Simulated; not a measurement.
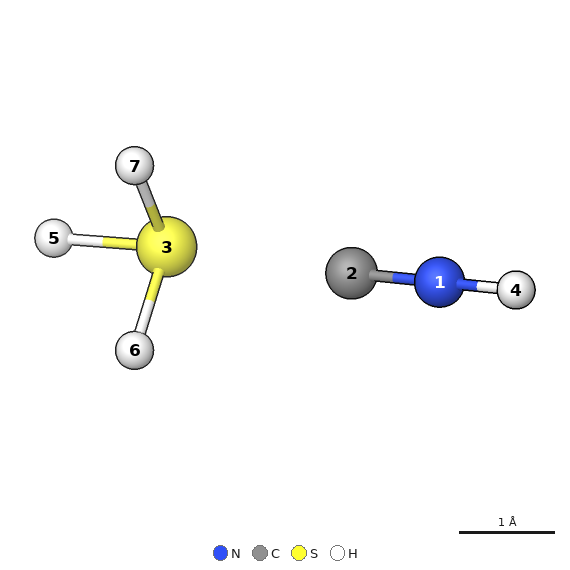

Numbered structure. Charge +1, singlet. Computed geometry: PBE0-D4/def2-TZVP optimisation. No frequency run is at hand to confirm it as a minimum.

Give the bond lengths.

```json
{"bond": "N1–C2", "length (Å)": "1.153"}
{"bond": "N1–H4", "length (Å)": "1.003"}
{"bond": "S3–H5", "length (Å)": "1.363"}
{"bond": "S3–H6", "length (Å)": "1.349"}
{"bond": "S3–H7", "length (Å)": "1.349"}
```

Timing: the PBE0-D4/def2-TZVP run behind this (7 atoms in its input) took 9 s (wall time) on 2 threads of Intel Xeon 6975P-C. The host was shared, so the time is rough. The program was a development build.
